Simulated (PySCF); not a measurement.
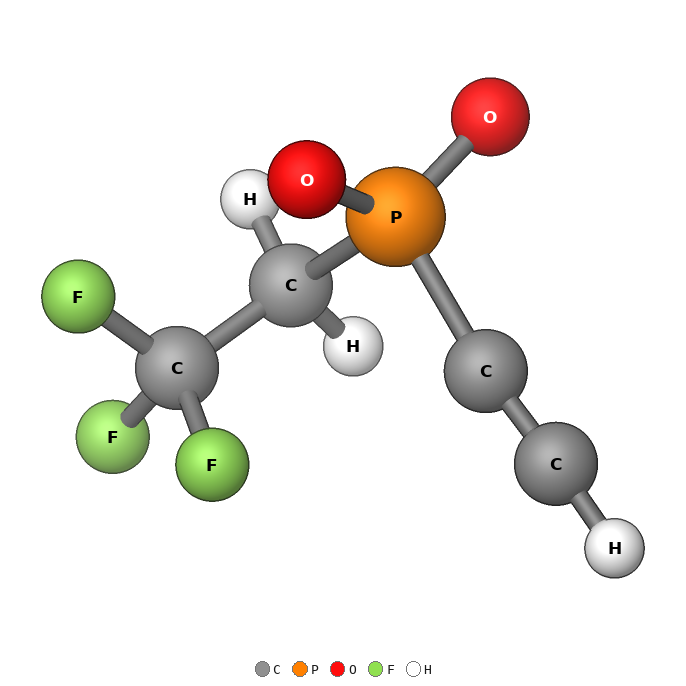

Charge −1, singlet. The computed structure is the end point of a GFN2-xTB optimisation. No frequency run is at hand to confirm it as a minimum. Level of theory: CAM-B3LYP/def2-SVPD, gas phase (PySCF 2.14.0).

Question: Give the mean static polarisability at this level.

Answer: 82.6 bohr³.

Question: Estimate the HOMO energy (Kohn–Sham orbital).

Answer: −4.50 eV.

The geometry is semi-empirical. Around P such bond lengths and angles can be off by a tenth of an ångström or more and by several degrees, and values that hang on the shape move with them.

Run time: the TDDFT CAM-B3LYP/def2-SVPD run behind this (13 atoms in its input) took 34 s of wall time on one thread of AMD EPYC 9R45, with a peak memory of 1.1 GiB. The host was shared with other jobs.
